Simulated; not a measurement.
# GeH2 (model cell, started as rutile), mode at q = (-0.5, -0.5, -0.5) of 785.9i cm⁻¹, pattern of space group no. 24: energy from the parent against largest atomic shift, fitted and tested on a withheld row

System: GeH2 (model cell, started as rutile), mode at q = (-0.5, -0.5, -0.5) of 785.9i cm⁻¹, pattern of space group no. 24, 4 Ge and 8 H in the cell. Cell as run: a = 5.403, b = 5.403, c = 5.403 Å, angles 111.2, 68.8, 74.0°, 12 atoms. From the study “GeH2 (model cell, started as rutile): a soft mode frozen in”.

Method: DFT PBEsol, scalar-relativistic, plane waves, PAW. Settings shared by all rows: cutoff 420 eV, Methfessel-Paxton occupations, smearing width 0.15 eV. Each path keeps the symmetry of its pattern, so a lower phase may lie along a pattern not tried. The q mesh stands for a supercell only 6.5 Å across, so branches between the solved wavevectors are rough. The starting cell was built on a prototype and not taken from a measurement, so the phase need not exist.

Computed values, one withheld:

```csv
largest atomic shift (Å),energy from the parent (meV/atom)
0,0.00
0.04,?
0.08,-2.24
0.14,-6.51
0.22,-14.54
0.32,-23.96
0.45,-26.29
0.6,1.01
```

Choose a law, fit it, and give the withheld energy from the parent (largest atomic shift = 0.04 Å).

**Law.** Measured from the parent, where it is zero, the energy is expanded in even powers of the amplitude, as for a mode whose two signs are alike. In symbols, E = c2 u² + c4 u⁴ + c6 u⁶, with energy from the parent in meV/atom.

**Fit.** Least squares on 6 rows gives c2 = -358.966, c4 = 1295.59 and c6 = -807.467.

```csv
largest atomic shift (Å),computed,fit,computed − fit
0.08,-2.24,-2.245,0.005
0.14,-6.51,-6.544,0.034
0.22,-14.54,-14.431,-0.109
0.32,-23.96,-24.040,0.080
0.45,-26.29,-26.268,-0.022
0.6,1.01,1.008,0.002
```

The quadratic term is negative, so the parent is unstable along this mode; the fit's minimum lies at u = 0.404 Å, 27.6 meV/atom down.

**Prediction.** At largest atomic shift = 0.04 Å the law predicts -0.571 meV/atom. The computed value is -0.59 meV/atom, 0.019 below the prediction. The row lies between zero, where the law vanishes, and the first fitted row, so this is an interpolation. The miss is smaller than the rms residual of the fit, 0.058.

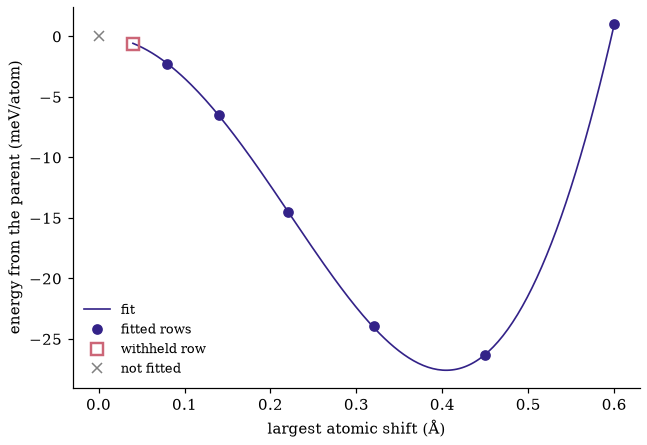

The rows, the fitted law and the withheld row.

Measured cost of this study's runs, whether or not they are used above (PBEsol, GeH2, cutoff 420 eV), all on 8 threads of Arm Neoverse V2, shared host:

| run | atoms | charge | k-mesh | q-mesh | runs | wall time |
| --- | --- | --- | --- | --- | --- | --- |
| SCF | 6 | 0 | 4×4×6 | – | 1 | 0.73 s |
| cell relaxation | 6 | 0 | 4×4×6 | – | 1 | 5.7 s |
| cell relaxation | 6 | 0 | 8×8×10 | – | 2 | 4.3 to 6.3 s each |
| SCF | 6 | 0 | 8×8×10 | – | 1 | 1.9 s |
| DFPT phonons | 6 | 0 | 8×8×10 | 2×2×2 | 1 | 88 s |
| SCF | 12 | 0 | 8×8×6 | – | 25 | 2.2 to 15 s each |
| cell relaxation | 12 | 0 | 8×8×6 | – | 4 | 26 to 52 s each |
| cell relaxation | 12 | -1 | 8×8×6 | – | 1 | 56 s |
| SCF | 12 | 0 | 8×8×8 | – | 26 | 2.1 to 14 s each |
| cell relaxation | 12 | 0 | 8×8×8 | – | 2 | 33 to 49 s each |
| SCF | 12 | +1 | 8×8×8 | – | 1 | 4 s |

[Logs are printed without paths, hosts, clocks, repeated set-up lines and the standing remarks that a program may print on its own settings, such as how far it seeks lower states.]

[Hosts, paths, dates, database ids (printed as entryN), source tags and the programs' standing remarks are cut or masked in the printed files.]
